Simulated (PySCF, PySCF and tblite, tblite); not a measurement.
# C5H8OSe: conformers and averaged spectra, part 3 of 3

PySCF and tblite. Atoms count from 0. The steps go on from the part before.

## Step 12: Boltzmann average: properties at B97-2/pcSseg-1

Job settings and geometry (Å):

```
{"job": {"study": "conf", "smiles": "[SeH][C@@H]1CC[C@@H]2O[C@H]12", "search": {"seed": 1027, "n_embed": 90, "ff_keep": 18, "window": 3.0, "nmax": 9, "temps": [220, 260, 298.15, 340, 380], "t_ref": 298.15, "order": 0.0005}, "level": {"nmr": {"xc": "B97-2", "basis": "pcSseg-1"}, "sp": {"xc": "B3LYP", "basis": "def2-SVP"}, "j": {"xc": "B3LYP", "basis": {"default": "6-31G*", "H": "pcJ-1"}, "nuclei": ["H", "F", "P", "Si", "B"]}}, "kind": "conf"}, "charge": 0, "multiplicity": 1}
Se     2.477697     0.537893    -1.160828
C      0.520968     0.308312    -0.948483
C     -0.058446     1.170561     0.182769
C     -1.222960     0.360588     0.772497
C     -0.831626    -1.076374     0.499805
O      0.501594    -1.396067     0.782645
C      0.185170    -1.107409    -0.551308
H      2.777532    -0.139245     0.077340
H      0.087479     0.545492    -1.923442
H      0.701937     1.311390     0.952372
H     -0.369669     2.150589    -0.173071
H     -2.159509     0.570630     0.253152
H     -1.357264     0.558822     1.834991
H     -1.552758    -1.871710     0.642196
H      0.295440    -1.915482    -1.262548
```

What it wrote:

```text
conformer  sym    E(xTB)   E(DFT)   G(298.15 K)  weight  dipole/D
    1     C1      0.000    0.000    0.000   0.5755    2.432
    2     C1      1.895    1.157    0.719   0.1711    2.861
    3     C1      2.300    1.082    0.486   0.2534    2.731

mean shielding (ppm) by class
class atoms           220 K      260 K   298.15 K      340 K      380 K
  0 Se 0           1745.275   1745.761   1746.045   1746.227   1746.318
  1 C  1             138.95    139.007     139.05    139.088    139.116
  2 C  2             151.06    151.382    151.617    151.813    151.956
  3 C  3            154.445    154.483    154.512    154.535    154.553
  4 C  4             129.06    129.147    129.215    129.274     129.32
  5 O  5            307.168    307.166    307.165    307.167    307.169
  6 C  6            127.943    128.036    128.108    128.174    128.225
  7 H  7             29.454     29.483     29.506     29.525     29.539
  8 H  8             28.989     28.942     28.905     28.874     28.851
  9 H  9             30.046      30.05     30.053     30.055     30.056
 10 H  10            29.763     29.787     29.806     29.821     29.833
 11 H  11             30.33     30.331     30.331     30.332     30.333
 12 H  12            29.736     29.737     29.738     29.739     29.739
 13 H  13            28.604     28.605     28.606     28.607     28.608
 14 H  14            28.763     28.772     28.779     28.785     28.789
```

It took 2.7 min on 1 thread of AMD EPYC 9B45, shared host. This counts the runs that the step sums up.

The search (ETKDG and KDG, UFF, GFN2-xTB) embedded 90 structures, kept 3 distinct ones after the force field and 3 after xTB; 3 were carried on (window 3.0 kcal/mol at the search's own energies). Energies: B3LYP/def2-SVP with D3(BJ).

The conformers at 298 K:

```csv
no.,group,mirror pair,ΔE xTB,ΔE DFT,ΔG,weight (%),μ (D),H7–Se0–C1–C2 (°),"A, B, C (GHz)"
1,C1,no,0.00,0.00,0.00,57.5,2.43,70,"4.37, 1.08, 0.96"
2,C1,no,1.90,1.16,0.72,17.1,2.86,-68,"4.40, 1.07, 0.94"
3,C1,no,2.30,1.08,0.49,25.3,2.73,-176,"4.40, 1.06, 0.94"
```

Energies in kcal/mol. ΔG holds xTB vibrations and rotation, symmetry numbers and mirror pairs.

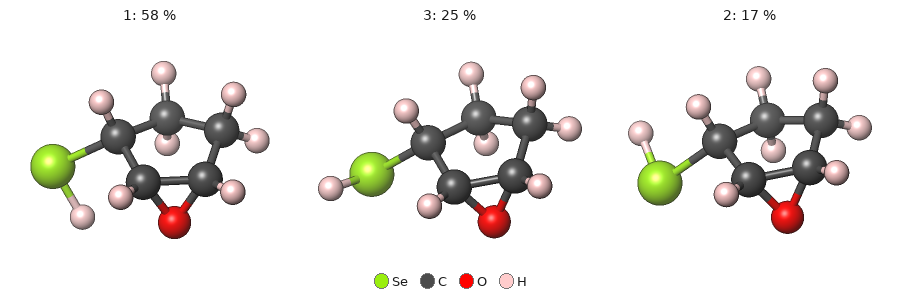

The conformers with their weights.

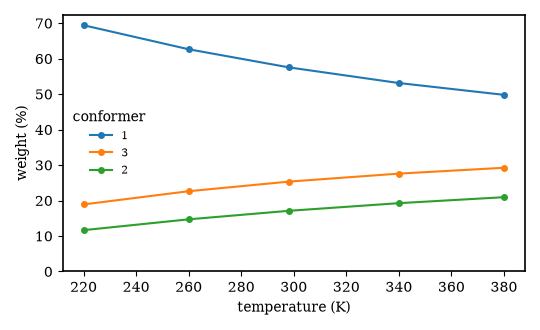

Weights against temperature.

How the weights hang on the way they are made:

```csv
scheme,1,3,2,mean μ (D)
DFT free energy,58,25,17,2.58
"DFT energy, symmetry counted",77,12,11,2.52
DFT energy alone,77,12,11,2.52
"xTB energy, symmetry counted",94,2,4,2.45
xTB free energy,88,5,8,2.48
lowest conformer only,100,0,0,2.43
equal weights,33,33,33,2.67
conformers found from three starts alone,0,60,40,2.78
```

Shifts against references run at the same level ($^{13}$C TMS 186.2, $^{1}$H TMS 31.82, $^{77}$Se Me2Se 1726, $^{17}$O H2O 333.2 ppm of shielding), by class of atoms, at 298 K:

| atoms | environment | no. 1 | no. 3 | no. 2 | average |
| --- | --- | --- | --- | --- | --- |
| C6 | epoxide ring carbon | 58.6 | 58.7 | 55.5 | 58.1 |
| C4 | epoxide ring carbon | 57.5 | 56.9 | 55.3 | 57.0 |
| C1 | sp3 CH bonded to Se | 47.5 | 46.7 | 46.6 | 47.1 |
| C2 | sp3 CH2 in a ring | 36.8 | 28.3 | 36.6 | 34.6 |
| C3 | sp3 CH2 in a ring | 31.9 | 31.1 | 31.7 | 31.7 |
| H13 | hydrogen on an epoxide ring carbon | 3.22 | 3.22 | 3.18 | 3.22 |
| H14 | hydrogen on an epoxide ring carbon | 3.10 | 2.89 | 3.06 | 3.04 |
| H8 | hydrogen on an sp3 CH bonded to Se | 2.62 | 3.33 | 3.31 | 2.92 |
| H7 | hydrogen on a selenium bonded to C | 2.50 | 2.02 | 2.13 | 2.32 |
| H12 | hydrogen on an sp3 CH2 in a ring | 2.09 | 2.06 | 2.08 | 2.08 |
| H10 | hydrogen on an sp3 CH2 in a ring | 2.17 | 1.78 | 1.84 | 2.02 |
| H9 | hydrogen on an sp3 CH2 in a ring | 1.81 | 1.48 | 2.07 | 1.77 |
| H11 | hydrogen on an sp3 CH2 in a ring | 1.50 | 1.49 | 1.47 | 1.49 |
| Se0 | selenium bonded to C, H | -15 | -58 | 22 | -20 |
| O5 | ether oxygen | 26.0 | 26.8 | 25.1 | 26.0 |

Couplings (Hz, B3LYP/6-31G*+pcJ-1; one pair named for each class), from conformers that hold 100 % of the weight:

| pair | bonds | no. 1 | no. 3 | no. 2 | average |
| --- | --- | --- | --- | --- | --- |
| H9–H10 | 2 | -14.0 | -13.3 | -13.4 | -13.7 |
| H11–H12 | 2 | -13.6 | -13.4 | -13.4 | -13.5 |
| H9–H11 | 3 | 10.8 | 10.7 | 11.0 | 10.8 |
| H8–H9 | 3 | 9.5 | 10.8 | 9.6 | 9.8 |
| H9–H12 | 3 | 9.7 | 9.5 | 9.5 | 9.6 |
| H8–H10 | 3 | 9.6 | 9.0 | 9.0 | 9.4 |
| H10–H11 | 3 | 9.5 | 9.1 | 9.0 | 9.3 |
| H7–H8 | 3 | 8.4 | 3.4 | 4.4 | 6.5 |
| H13–H14 | 3 | 2.4 | 2.4 | 2.5 | 2.4 |
| H8–H14 | 3 | 2.2 | 2.0 | 2.0 | 2.1 |
| H7–H10 | 4 | -0.8 | -2.0 | 0.9 | -0.8 |
| H9–H14 | 4 | -0.7 | -0.7 | -0.8 | -0.7 |
| H9–H13 | 4 | -0.6 | -0.7 | -0.7 | -0.7 |
| H8–H12 | 4 | -0.6 | -0.7 | -0.5 | -0.6 |

Effective distances for nuclear Overhauser effects, ⟨r⁻⁶⟩^(−1/6) over all pairs of two classes (Å): H9···H10 1.77; H11···H12 1.77; H9···H12 2.37; H8···H10 2.42; H10···H11 2.43; H8···H14 2.55; H11···H13 2.55; H13···H14 2.65.

## Step 13: Summary of results

What follows sums up all 3 parts.

```
                                 quantity                                                value
                               conformers  3; the first in weight is no. 1 (C1), 58 % at 298 K
                  root-mean-square dipole                                               2.59 D
averaged $^{13}$C shifts (B97-2/pcSseg-1)                     58.1, 57.0, 47.1, 34.6, 31.7 ppm
 averaged $^{1}$H shifts (B97-2/pcSseg-1)   3.22, 3.04, 2.92, 2.32, 2.08, 2.02, 1.77, 1.49 ppm
```

**Reading.** Conformer 1 leads with 58 % at 298 K, and its share goes from 69 % at 220 K to 50 % at 380 K. Among conformers over 5 %, C2 differs by 8.5 ppm, while the average moves by 0.9 ppm from 220 to 380 K. Among vicinal couplings, H7–H8 differs most between the conformers listed (8.4 for no. 1, 3.4 for no. 3, 4.4 for no. 2; average 6.5 Hz). Protons on O, N, S or Se exchange and bind to solvent, so their values hold for the lone molecule only. Spin-orbit coupling is left out, which matters at and beside the heavy atoms.
